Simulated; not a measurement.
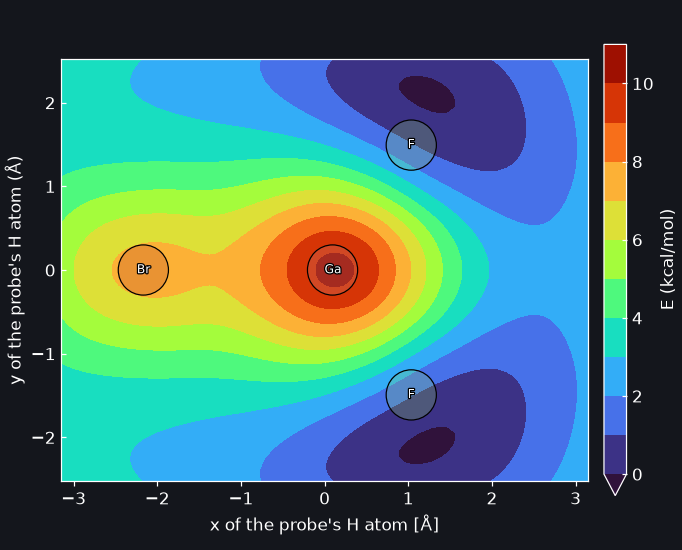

BrF₂Ga (SMILES [F][Ga]([F])[Br]) with the probe H2O. The probe is moved over a plane parallel to the molecule's main plane, 2.10 Å above it. The first coordinate is: x of the probe's H atom; the second: y of the probe's H atom. Nothing is relaxed (molecule and probe rigid, the probe upright with H nearest the plane). Grid: 11 × 9 points; 55 points were computed and 44 follow by symmetry. Points are written as (first, second). All energies are given in kcal/mol relative to the lowest grid point. Computed with RKS PBE-D4/def2-SVPD.

Drawn: filled contours, labelled circles for the molecule's atoms, projected on the plane. Between grid points the surface is interpolated.

The lowest grid point is at (1.26 Å, −1.89 Å); the map holds 2 wells of about this depth. The bottom of the well lies between grid points, at about (1.27 Å, −2.07 Å), about 0.1 kcal/mol lower on the interpolated surface. It is the only kind of minimum in the scanned range. The highest grid point, (0.00 Å, 0.00 Å), lies 10.2 kcal/mol above the lowest. On the interpolated surface the easiest way out of the lowest well to a well of about the same depth near (1.26 Å, 1.89 Å) passes a barrier of about 2.3 kcal/mol, counted from the interpolated bottom of the well. Fitted over the points near the minimum, the curvatures are about 0.071 and 0.22 eV/Å² along the soft and the stiff direction.

The scan is repeated with another setting: the probe is moved over a plane parallel to the molecule's main plane, 2.50 Å above it; the new grid has 17 × 15 points.

### What will the new map look like?

The minimum (interpolated where it lies between grid points) moves from about (1.27 Å, −2.07 Å) to about (1.32 Å, −2.08 Å). The easiest pass out of the lowest well goes from about 2.3 to about 1.4 kcal/mol on the interpolated surfaces.

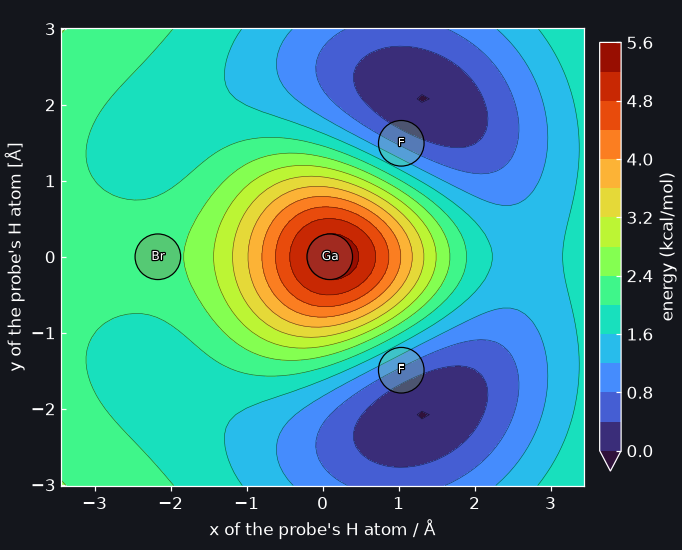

The map after the change, on a colour scale of its own. The picture shows filled contours, labelled circles for the molecule's atoms, projected on the plane. Between grid points the surface is interpolated.

Run times: of two timed runs behind this (inputs of 7 atoms), the shorter needed 5.4 min of wall time and the longer 29 min, on one thread of Arm Neoverse N1 or Intel Xeon Platinum 8488C (Sapphire Rapids). Launch command: `dft run input.yaml --threads 1 --pin off --max-ram 2560MiB --backend cpu --events-out ev --progress --plain --runs-dir out`. The hosts were shared, and the program was a development build.
